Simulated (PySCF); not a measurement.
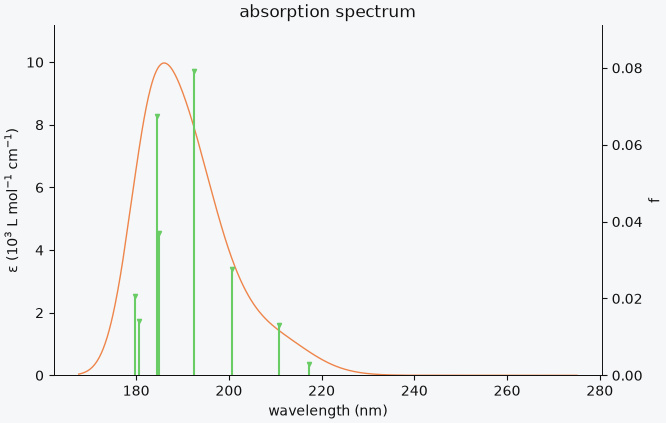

Vertical TDDFT excitations, CAM-B3LYP/def2-SVPD in PySCF 2.14.0, at a GFN2-xTB geometry (no frequency check), gas phase. Only the first 8 singlet excitations are included; each is broadened by a Gaussian of 1/e half-width 0.25 eV. Sticks give oscillator strengths (right axis).

Which molecule gives this spectrum?
A. CH₁₂GeOSi₃, SMILES C[Si@@H]([GeH3])[SiH2][SiH2]O, singlet
B. C₂H₇BO₂Si, SMILES OB1C[SiH2]CO1
C. CH₉AsN₂Si₃, SMILES N#C[SiH2]N[SiH2][AsH][SiH3]

Answer. C. Its lowest singlet lies at 5.71 eV (f = 0.003) and the brightest of those computed is S4 at 6.44 eV (192 nm), f = 0.079, mixed, the largest part being HOMO → LUMO+1 (36 %).

Known limits of this run: the tight-binding geometry is rougher than a DFT one and adds to the error; one conformer of a flexible molecule; core orbitals are frozen in the response.

Cost: 3 timed runs behind this (TDDFT CAM-B3LYP/def2-SVPD; inputs of 13 to 18 atoms) needed 35 s to 2.1 min of wall time each, on one thread of Arm Neoverse V1. The hosts were shared with other jobs, which can slow a run.
